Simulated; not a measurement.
# K3W2: one candidate structure, part 2 of 3

Where does K3W2 go from the start given, random cell with space group R-3m (No. 166)?

DFT PBE, scalar-relativistic, plane waves, PAW. Earlier steps stand in the parts before.

## (3) Coarse relaxation (candidate A)

Contents of input.yaml:

```yaml
crystal:
  lattice:
    - [6.1070021171, 3.5258793163, 1.5657916512]
    - [-6.1070021171, 3.5258793163, 1.5657916512]
    - [0.0, -7.0517586325, 1.5657916512]
  atoms:
    - { symbol: K, position: [0.5, 0.5, 0.0] }
    - { symbol: K, position: [0.0, 0.5, 0.5] }
    - { symbol: K, position: [0.5, 0.0, 0.5] }
    - { symbol: W, position: [0.2553400097, 0.2553400097, 0.2553400097] }
    - { symbol: W, position: [0.7446599903, 0.7446599903, 0.7446599903] }
basis:
  ecutwfc: 420
kpoints:
  mp_grid: { grid: [6, 6, 6] }
hamiltonian:
  xc: pbe
scf:
  occupations: { method: gaussian, width: 0.1 }
  lower_state_search: "off"
output:
  forces: true
  stress: true
  eigenvalues: true
relax:
  adjacent_minimum: "off"
  f_tol: 0.04
  max_steps: 70
  cell: { stress_tol: 0.4 }
```

Started as:

```sh
> dft run input.yaml --threads 1 --pin off --max-ram 2560MiB --backend cpu --events-out ev --progress --plain --runs-dir out
```

What it wrote:

```text
Warning: RAYON_NUM_THREADS=1 ignored (pool sized by the plan → 1); use --threads N
Engine: dft, x86_64-unknown-linux-gnu
Pseudopotentials: kind: paw
Pseudopotential: K, paw, valence charge 9, recommended cutoff 420 eV (normal), K.paw
Pseudopotential: W, paw, valence charge 14, recommended cutoff 420 eV (normal), W.paw
Functional definition: PBE
  parameter kappa = 0.804
  parameter beta = 0.06672455060314922
  exchange = pbe_x(kappa = kappa, mu = beta*pi^2/3)
  correlation = pbe_c(beta = beta)
Crystal: 5 atoms, lattice volume = 202.293 Å³
Basis set: ecut = 420 eV, 3959 PW (Γ), exchange–correlation on 100×100×100 points (8 copies of the dense FFT grid, shifted against one another)
Bands: 33, of which v1, the nominal top of the filled ones, is band 28 counted from 1 (27 counted from 0)
Symmetry: 12 space group operations
Space group: R-3m (ITA 166), of the structure as read, at distance tolerance 5.9e-5 Å
k-points: 32 of 216
Non-local potential: K, projectors of the file, l = 0: 3, l = 1: 2, l = 2: 2
Non-local potential: W, projectors of the file, l = 0: 3, l = 1: 2, l = 2: 2, l = 3: 1
PAW form: soft (Blöchl's): semilocal exchange-correlation on the pseudo side does not see the compensation charge
PAW one-centre angular grid: K, 110 points (default); XC on 64 Gauss nodes
PAW one-centre angular grid: W, 590 points (default); XC on 64 Gauss nodes
Initial density: superposition of atomic densities (neutral atoms: chi_scale 0, normalization atom), corrected by the library's trained network
Initial wavefunctions: pseudopotential atomic-orbital guess
Functional: x = pbe(κ = 0.804, μ = 0.2195149727645171), c = pbe(β = 0.06672455060314922)
SCF iter   1: F=—  HF=-25375.366429 eV  |F-HF|=—  |Δ(HF+E_count)|=         —  Δρ=1.07e-2  dr2=6.19e-1  ethr=1.77e-3  ⟨swp⟩=6.8  Hψ=4370  notcnv=0
preconditioner: auto → LDOS  [metal: Δε(μ)=0.016 eV  Ē_g=10.063 eV  σ=0.100 eV  W_gap=0.09  n_scr=42 (ndim 8)  ℏωp=15.0 eV  f_vac=0.085  D(μ)=6.36/eV (n_scr^D=42)  β→1.0]
SCF iter   2: F=—  HF=-25375.278640 eV  |F-HF|=—  |Δ(HF+E_count)|=   8.78e-2  Δρ=2.43e-3  dr2=1.17e-2  ethr=1.12e-3  ⟨swp⟩=2.2  Hψ=1598  notcnv=0  defer=12
SCF iter   3: F=—  HF=-25375.283695 eV  |F-HF|=—  |Δ(HF+E_count)|=   5.05e-3  Δρ=1.45e-3  dr2=1.06e-2  ethr=2.13e-5  ⟨swp⟩=2.0  Hψ=2027  notcnv=0  defer=12
SCF iter   4: F=—  HF=-25375.282145 eV  |F-HF|=—  |Δ(HF+E_count)|=   1.55e-3  Δρ=4.91e-4  dr2=1.16e-3  ethr=1.93e-5  ⟨swp⟩=2.0  Hψ=1771  notcnv=0  defer=12
SCF iter   5: F=—  HF=-25375.282062 eV  |F-HF|=—  |Δ(HF+E_count)|=   8.35e-5  Δρ=1.55e-4  dr2=7.30e-5  ethr=2.10e-6  ⟨swp⟩=2.0  Hψ=1801  notcnv=0  defer=12
SCF iter   6: F=—  HF=-25375.282007 eV  |F-HF|=—  |Δ(HF+E_count)|=   5.46e-5  Δρ=3.56e-5  dr2=3.94e-6  ethr=1.33e-7  ⟨swp⟩=2.0  Hψ=1659  notcnv=0  defer=12
SCF iter   7: F=—  HF=-25375.282011 eV  |F-HF|=—  |Δ(HF+E_count)|=   4.06e-6  Δρ=8.52e-6  dr2=2.79e-7  ethr=7.16e-9  ⟨swp⟩=2.0  Hψ=1298  notcnv=0  defer=12
SCF iter   8: F=-25375.282011 eV  HF=-25375.282011 eV  |F-HF|=1.75e-9  |Δ(HF+E_count)|=   1.08e-7  Δρ=2.74e-6  dr2=1.94e-8  ethr=1.82e-10  ⟨swp⟩=7.7  Hψ=4321  notcnv=0
SCF 1 converged in 8 iterations: F = -25375.282011 eV  dr2 = 1.94e-8
relax step   1: F+E_penalty+E_count = -25375.28201126 eV  Δ(F+E_penalty+E_count) = +0.000e0 eV  max|allowed force component| = 5.075e-1 eV/Å  Δτ_max = 0.0000 Å  P = -0.419 GPa  Ω = 202.293 Å³  (8 SCF iters, dr2 threshold 1.00e-7 eV, accepted)
Crystal: 5 atoms, lattice volume = 201.390 Å³
Basis set: ecut = 420 eV, 3923 PW (Γ), exchange–correlation on 100×100×100 points (8 copies of the dense FFT grid, shifted against one another)
Initial density: handed on by an earlier stage of this run
Initial wavefunctions: those handed on with the density
iter 1 solved again at ethr=9.99e-6 eV; its pass at ethr=3.10e-3 eV (dr2=5.50e-3 eV) is discarded
SCF iter   1: F=—  HF=-25375.308443 eV  |F-HF|=—  |Δ(HF+E_count)|=         —  Δρ=1.42e-3  dr2=5.69e-3  ethr=9.99e-6  ⟨swp⟩=2.1  Hψ=5841  notcnv=0
preconditioner: auto → LDOS  [metal: Δε(μ)=0.021 eV  Ē_g=9.974 eV  σ=0.100 eV  W_gap=0.12  n_scr=42 (ndim 8)  ℏωp=15.0 eV  f_vac=0.032  D(μ)=5.32/eV (n_scr^D=42)  β→1.0]
SCF iter   2: F=—  HF=-25375.307359 eV  |F-HF|=—  |Δ(HF+E_count)|=   1.08e-3  Δρ=6.95e-4  dr2=1.82e-3  ethr=9.99e-6  ⟨swp⟩=2.0  Hψ=1907  notcnv=0
SCF iter   3: F=—  HF=-25375.306942 eV  |F-HF|=—  |Δ(HF+E_count)|=   4.17e-4  Δρ=2.26e-4  dr2=2.64e-4  ethr=3.31e-6  ⟨swp⟩=2.0  Hψ=1856  notcnv=0
SCF iter   4: F=—  HF=-25375.306786 eV  |F-HF|=—  |Δ(HF+E_count)|=   1.56e-4  Δρ=5.40e-5  dr2=1.13e-5  ethr=4.80e-7  ⟨swp⟩=2.1  Hψ=1770  notcnv=0
SCF iter   5: F=—  HF=-25375.306788 eV  |F-HF|=—  |Δ(HF+E_count)|=   1.97e-6  Δρ=1.36e-5  dr2=7.45e-7  ethr=2.06e-8  ⟨swp⟩=2.0  Hψ=1299  notcnv=0
SCF iter   6: F=-25375.306788 eV  HF=-25375.306788 eV  |F-HF|=3.09e-9  |Δ(HF+E_count)|=   3.51e-7  Δρ=3.92e-6  dr2=6.49e-8  ethr=9.09e-10  ⟨swp⟩=5.6  Hψ=3918  notcnv=0
SCF 2 converged in 6 iterations: F = -25375.306788 eV  dr2 = 6.49e-8
relax step   2: F+E_penalty+E_count = -25375.30678845 eV  Δ(F+E_penalty+E_count) = -2.478e-2 eV  max|allowed force component| = 3.460e-1 eV/Å  Δτ_max = 0.0083 Å  P = +0.405 GPa  Ω = 201.390 Å³  energy of the carried Pulay correction = +5.232e-5 eV  (6 SCF iters, dr2 threshold 5.00e-7 eV, accepted)
Crystal: 5 atoms, lattice volume = 202.937 Å³
iter 1 solved again at ethr=3.52e-6 eV; its pass at ethr=3.10e-3 eV (dr2=1.93e-3 eV) is discarded
SCF iter   1: F=—  HF=-25375.314854 eV  |F-HF|=—  |Δ(HF+E_count)|=         —  Δρ=8.98e-4  dr2=2.53e-3  ethr=3.52e-6  ⟨swp⟩=2.1  Hψ=4459  notcnv=0
preconditioner: auto → LDOS  [metal: Δε(μ)=0.019 eV  Ē_g=9.973 eV  σ=0.100 eV  W_gap=0.11  n_scr=42 (ndim 8)  ℏωp=15.0 eV  f_vac=0.029  D(μ)=4.69/eV (n_scr^D=30)  β→1.0]
SCF iter   2: F=—  HF=-25375.314455 eV  |F-HF|=—  |Δ(HF+E_count)|=   3.98e-4  Δρ=3.98e-4  dr2=5.93e-4  ethr=3.52e-6  ⟨swp⟩=2.0  Hψ=1753  notcnv=0
SCF iter   3: F=—  HF=-25375.314353 eV  |F-HF|=—  |Δ(HF+E_count)|=   1.02e-4  Δρ=1.50e-4  dr2=1.23e-4  ethr=1.08e-6  ⟨swp⟩=2.0  Hψ=1825  notcnv=0
SCF iter   4: F=—  HF=-25375.314239 eV  |F-HF|=—  |Δ(HF+E_count)|=   1.14e-4  Δρ=3.65e-5  dr2=6.32e-6  ethr=2.23e-7  ⟨swp⟩=2.1  Hψ=1637  notcnv=0
SCF iter   5: F=-25375.314239 eV  HF=-25375.314239 eV  |F-HF|=8.89e-8  |Δ(HF+E_count)|=   1.44e-7  Δρ=7.46e-6  dr2=2.23e-7  ethr=9.09e-10  ⟨swp⟩=3.7  Hψ=4499  notcnv=0
SCF 3 converged in 5 iterations: F = -25375.314239 eV  dr2 = 2.23e-7
relax step   3: F+E_penalty+E_count = -25375.31423904 eV  Δ(F+E_penalty+E_count) = -7.451e-3 eV  max|allowed force component| = 2.657e-1 eV/Å  Δτ_max = 0.0076 Å  P = +0.235 GPa  Ω = 202.937 Å³  energy of the carried Pulay correction = -3.716e-5 eV  (5 SCF iters, dr2 threshold 5.00e-7 eV, accepted)
Crystal: 5 atoms, lattice volume = 205.935 Å³
Basis set: ecut = 420 eV, 4019 PW (Γ), exchange–correlation on 100×100×100 points (8 copies of the dense FFT grid, shifted against one another)
iter 1 solved again at ethr=2.70e-5 eV; its pass at ethr=3.10e-3 eV (dr2=1.49e-2 eV) is discarded
SCF iter   1: F=—  HF=-25375.324118 eV  |F-HF|=—  |Δ(HF+E_count)|=         —  Δρ=2.25e-3  dr2=1.58e-2  ethr=2.70e-5  ⟨swp⟩=1.2  Hψ=4926  notcnv=0
preconditioner: auto → LDOS  [metal: Δε(μ)=0.050 eV  Ē_g=9.975 eV  σ=0.100 eV  W_gap=0.27  n_scr=42 (ndim 8)  ℏωp=14.9 eV  f_vac=0.030  D(μ)=3.40/eV (n_scr^D=12)  β→1.0]
SCF iter   2: F=—  HF=-25375.321839 eV  |F-HF|=—  |Δ(HF+E_count)|=   2.28e-3  Δρ=1.15e-3  dr2=5.63e-3  ethr=2.70e-5  ⟨swp⟩=2.0  Hψ=1648  notcnv=0
SCF iter   3: F=—  HF=-25375.320825 eV  |F-HF|=—  |Δ(HF+E_count)|=   1.01e-3  Δρ=3.35e-4  dr2=6.19e-4  ethr=1.02e-5  ⟨swp⟩=2.0  Hψ=1811  notcnv=0
SCF iter   4: F=—  HF=-25375.320671 eV  |F-HF|=—  |Δ(HF+E_count)|=   1.54e-4  Δρ=7.78e-5  dr2=2.36e-5  ethr=1.13e-6  ⟨swp⟩=2.0  Hψ=1743  notcnv=0
SCF iter   5: F=—  HF=-25375.320583 eV  |F-HF|=—  |Δ(HF+E_count)|=   8.82e-5  Δρ=2.01e-5  dr2=2.24e-6  ethr=4.28e-8  ⟨swp⟩=2.0  Hψ=1624  notcnv=0
SCF iter   6: F=-25375.320583 eV  HF=-25375.320583 eV  |F-HF|=2.12e-8  |Δ(HF+E_count)|=   2.24e-7  Δρ=4.94e-6  dr2=9.40e-8  ethr=9.09e-10  ⟨swp⟩=6.2  Hψ=4057  notcnv=0
SCF 4 converged in 6 iterations: F = -25375.320583 eV  dr2 = 9.40e-8
relax step   4: F+E_penalty+E_count = -25375.32058307 eV  Δ(F+E_penalty+E_count) = -6.344e-3 eV  max|allowed force component| = 6.277e-2 eV/Å  Δτ_max = 0.0204 Å  P = +0.034 GPa  Ω = 205.935 Å³  energy of the carried Pulay correction = -2.086e-4 eV  (6 SCF iters, dr2 threshold 5.00e-7 eV, accepted)
Crystal: 5 atoms, lattice volume = 205.629 Å³
Basis set: ecut = 420 eV, 3971 PW (Γ), exchange–correlation on 100×100×100 points (8 copies of the dense FFT grid, shifted against one another)
iter 1 solved again at ethr=6.24e-7 eV; its pass at ethr=3.10e-3 eV (dr2=3.43e-4 eV) is discarded
SCF iter   1: F=—  HF=-25375.321123 eV  |F-HF|=—  |Δ(HF+E_count)|=         —  Δρ=3.40e-4  dr2=4.40e-4  ethr=6.24e-7  ⟨swp⟩=2.0  Hψ=4811  notcnv=0
preconditioner: auto → LDOS  [metal: Δε(μ)=0.032 eV  Ē_g=9.983 eV  σ=0.100 eV  W_gap=0.18  n_scr=42 (ndim 8)  ℏωp=14.9 eV  f_vac=0.019  D(μ)=3.93/eV (n_scr^D=24)  β→1.0]
SCF iter   2: F=—  HF=-25375.321068 eV  |F-HF|=—  |Δ(HF+E_count)|=   5.57e-5  Δρ=1.64e-4  dr2=1.21e-4  ethr=6.24e-7  ⟨swp⟩=2.0  Hψ=1886  notcnv=0
SCF iter   3: F=—  HF=-25375.320948 eV  |F-HF|=—  |Δ(HF+E_count)|=   1.19e-4  Δρ=5.43e-5  dr2=1.56e-5  ethr=2.20e-7  ⟨swp⟩=2.0  Hψ=1827  notcnv=0
SCF iter   4: F=—  HF=-25375.320944 eV  |F-HF|=—  |Δ(HF+E_count)|=   3.88e-6  Δρ=1.25e-5  dr2=5.95e-7  ethr=2.84e-8  ⟨swp⟩=2.0  Hψ=1760  notcnv=0
SCF iter   5: F=-25375.320944 eV  HF=-25375.320944 eV  |F-HF|=1.17e-8  |Δ(HF+E_count)|=   1.47e-7  Δρ=3.34e-6  dr2=5.95e-8  ethr=4.48e-10  ⟨swp⟩=5.8  Hψ=4222  notcnv=0
SCF 5 converged in 5 iterations: F = -25375.320944 eV  dr2 = 5.95e-8
relax step   5: F+E_penalty+E_count = -25375.32094436 eV  Δ(F+E_penalty+E_count) = -3.613e-4 eV  max|allowed force component| = 2.357e-2 eV/Å  Δτ_max = 0.0028 Å  P = -0.035 GPa  Ω = 205.629 Å³  energy of the carried Pulay correction = -1.912e-4 eV  (5 SCF iters, dr2 threshold 2.46e-7 eV, accepted)
Initial wavefunctions: pseudopotential atomic-orbital guess (no wavefunctions were taken with the density)
iter 1 solved again at ethr=2.18e-7 eV; its pass at ethr=3.10e-3 eV (dr2=1.20e-4 eV) is discarded
SCF iter   1: F=—  HF=-25375.321095 eV  |F-HF|=—  |Δ(HF+E_count)|=         —  Δρ=5.28e-5  dr2=3.57e-7  ethr=2.18e-7  ⟨swp⟩=3.2  Hψ=6858  notcnv=0
preconditioner: auto → LDOS  [metal: Δε(μ)=0.036 eV  Ē_g=9.981 eV  σ=0.100 eV  W_gap=0.20  n_scr=42 (ndim 8)  ℏωp=14.9 eV  f_vac=0.021  D(μ)=3.88/eV (n_scr^D=24)  β→1.0]
SCF iter   2: F=—  HF=-25375.321158 eV  |F-HF|=—  |Δ(HF+E_count)|=   6.34e-5  Δρ=2.92e-6  dr2=3.81e-8  ethr=6.49e-10  ⟨swp⟩=2.0  Hψ=1957  notcnv=0
SCF iter   3: F=-25375.321158 eV  HF=-25375.321158 eV  |F-HF|=4.95e-10  |Δ(HF+E_count)|=   4.71e-9  Δρ=6.82e-7  dr2=1.45e-9  ethr=5.82e-12  ⟨swp⟩=4.5  Hψ=4483  notcnv=0
SCF 6 converged in 3 iterations: F = -25375.321158 eV  dr2 = 1.45e-9
relax step   6: F+E_penalty+E_count = -25375.32115821 eV  Δ(F+E_penalty+E_count) = -2.139e-4 eV  max|allowed force component| = 2.354e-2 eV/Å  Δτ_max = 0.0000 Å  P = -0.034 GPa  Ω = 205.629 Å³  stress off target by 6.78e-2 GPa  SCF on the basis re-selected at this cell (its energy is not comparable with the rows above)  (3 SCF iters)
basis re-selected at this cell: Δ(F+E_penalty+E_count) = -2.139e-4 eV, ΔP = +0.000 GPa vs the last step (what re-selecting the basis moved, of the pressure what is left beyond the Pulay correction that the steps carried, after the strain that the cell walked since its last selection, with what the two solves' SCF thresholds leave and, on support functions, any second-order correction that the steps lacked; it is no measure of the basis error at this ecutwfc). This SCF's stress stands 6.78e-2 GPa from its target on what of the cell is left free (relax.cell.stress_tol is 4.00e-1 GPa) and its largest allowed force component is 2.35e-2 eV/Å (relax.f_tol is 4.00e-2 eV/Å): within both
SCF converged after 3 iterations
Free energy (F): -25375.321158 eV
Harris-Foulkes:  -25375.321158 eV  (|F-HF|=4.95e-10)
Internal energy: -25375.301733 eV  (E = F + TS)
E sigma→0 (E₀):  -25375.311446 eV
Entropy (-TS):   -0.019425 eV (-3.885 meV/atom)
Fermi energy:    5.117167 eV
--- Per-component energies (eV) ---
  E_band       = -944.261314
  E_kinetic    = 1653.181354
  E_local      = -5629.415608  (includes V_loc(G=0)·N_el)
  E_nonlocal   = 49.675672
  E_hartree    = 2140.450673
  E_xc         = -929.878425
  E_vxc        = -959.809608  (∫ρ·V_xc dr)
  E_paw        = -19472.662703  (= ΣΔE_a)
  E_vpaw       = -338.794749  (= ΣTr[D̂ρ^β])
  E_aug_tail   = -0.000135  (compensation charges beyond the density's cutoff)
  E_ewald      = -3186.652560
  E_smearing   = -0.019425  (= −TS)
  E_closure    = 0.000000  (closes the sum)
  Σ components = -25375.321158   (vs F -25375.321158, Δ=0.00e0)
--- Forces (eV/Å), atoms counted from 1 ---
  atom   1  K      0.00000000     0.00000000    -0.00000000
  atom   2  K     -0.00000000     0.00000000     0.00000000
  atom   3  K      0.00000000    -0.00000000     0.00000000
  atom   4  W      0.00000000     0.00000000     0.02354437
  atom   5  W     -0.00000000    -0.00000000    -0.02354437
  max |Σ_I F_I| component: 4.63e-18 eV/Å
--- Stress (GPa, compression-positive) ---
       -0.017494      -0.000000      -0.000000
       -0.000000      -0.017494      -0.000000
       -0.000000      -0.000000      -0.067789
  P = ⅓ Tr σ = -0.0343 GPa (-0.343 kbar)
--- Band table (eV; the first three rows and the last of 32) ---
  k-point 0: bands = ["-68.6495", "-68.2228", "-34.5921", "-32.9147", "-32.9147", "-32.4462", "-32.4462", "-31.0613", "-26.0943", "-26.0695", "-26.0695", "-9.8366", "-9.6757", "-9.6757", "-9.5482", "-9.5473", "-9.5473", "-9.4916", "-9.4916", "-9.4120", "-0.0424", "1.9805", "2.0397", "2.0397", "3.9706", "3.9706", "5.5476", "6.1431", "6.1431", "6.7897", "6.7897", "6.8183", "7.5397"]
  k-point 1: bands = ["-68.6285", "-68.2449", "-34.4167", "-32.8900", "-32.8900", "-32.4731", "-32.4731", "-31.3008", "-26.0922", "-26.0705", "-26.0694", "-9.8203", "-9.6790", "-9.6721", "-9.5625", "-9.5555", "-9.5538", "-9.4972", "-9.4926", "-9.4197", "0.5714", "2.2747", "2.3130", "2.3166", "4.1107", "4.1276", "5.4457", "5.9335", "5.9560", "6.3485", "6.5221", "6.5408", "7.4506"]
  k-point 2: bands = ["-68.5770", "-68.2987", "-33.9567", "-32.8274", "-32.8274", "-32.5401", "-32.5401", "-31.8868", "-26.0872", "-26.0734", "-26.0693", "-9.7837", "-9.6840", "-9.6652", "-9.5926", "-9.5777", "-9.5710", "-9.5031", "-9.4915", "-9.4369", "2.0082", "3.0600", "3.0885", "3.3475", "4.4973", "4.5266", "4.7166", "5.1449", "5.3758", "5.9148", "5.9625", "6.6466", "7.4912"]
  k-point 31: bands = ["-68.5417", "-68.3352", "-33.5884", "-32.7810", "-32.7810", "-32.5888", "-32.5888", "-32.3170", "-26.0832", "-26.0832", "-26.0622", "-9.7842", "-9.7842", "-9.6451", "-9.5829", "-9.5829", "-9.5566", "-9.5117", "-9.4404", "-9.4404", "3.4068", "3.5721", "3.7213", "3.7213", "4.5913", "4.5913", "5.1091", "5.1091", "5.3380", "5.3380", "5.6523", "6.1474", "6.7605"]
--- Relaxed structure (5 steps of the walk, 5 accepted, 1 SCFs on fresh bases) ---
  F+E_penalty+E_count = -25375.32115821 eV   max|allowed force component| = 2.354e-2 eV/Å   (the final SCF, on the basis selected at the relaxed cell)
  cell:  # Å, volume = 205.6286 Å³
    - [6.180762378182128, 3.568464822857102, 1.553849284235271]
    - [-6.180762378182128, 3.568464822857102, 1.553849284235271]
    - [2.0373661125259395e-18, -7.136929645664587, 1.5538492843492215]
  atoms:
    - { symbol: K, position: [0.5, 0.5, 0.0] }
    - { symbol: K, position: [5.551115123125783e-17, 0.5, 0.5] }
    - { symbol: K, position: [0.5, 5.551115123125783e-17, 0.5] }
    - { symbol: W, position: [0.26247795814155317, 0.26247795814155317, 0.2624779581415531] }
    - { symbol: W, position: [0.7375220418584469, 0.7375220418584469, 0.7375220418584469] }
```

Run time: 36 s. Hardware: 1 thread of Intel Xeon 6975P-C (Granite Rapids), shared host; peak memory 0.58 GiB.

Relaxation path:

```csv
step,E - E(step 1) (eV/cell),largest force component (eV/Å),pressure (GPa),volume (Å³)
1,0.0000,0.5075,-0.42,202.29
2,-0.0248,0.3460,0.41,201.39
3,-0.0322,0.2657,0.23,202.94
4,-0.0386,0.0628,0.03,205.93
5,-0.0389,0.0236,-0.03,205.63
6,-0.0391,0.0235,-0.03,205.63
```

Step 1 is the start. Step 6 repeats the geometry before it on a plane-wave basis chosen anew for that cell, so its energy need not be comparable with the rows above.

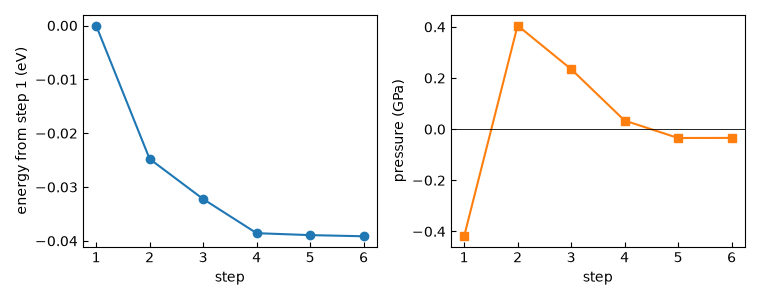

Energy and pressure along the relaxation.

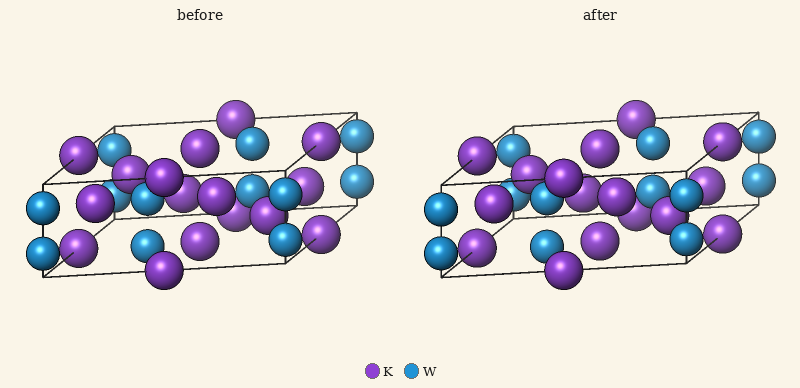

Before and after, at one scale.

Lengths and angles in the start's conventional setting:

|  | before | after | change |
| --- | --- | --- | --- |
| a (Å) | 12.214 | 12.362 | +1.2 % |
| b (Å) | 12.214 | 12.362 | +1.2 % |
| c (Å) | 4.697 | 4.662 | -0.8 % |
| volume (Å³/atom) | 40.46 | 41.13 | +1.6 % |
| shortest distance (Å) | 2.299 | 2.214 | -3.7 % |
| space group (0.01 Å) | R-3m | R-3m | same |

The run keeps the 12 symmetry operations of the start, so it could not have lowered the symmetry.

[end of part 2 of 3]
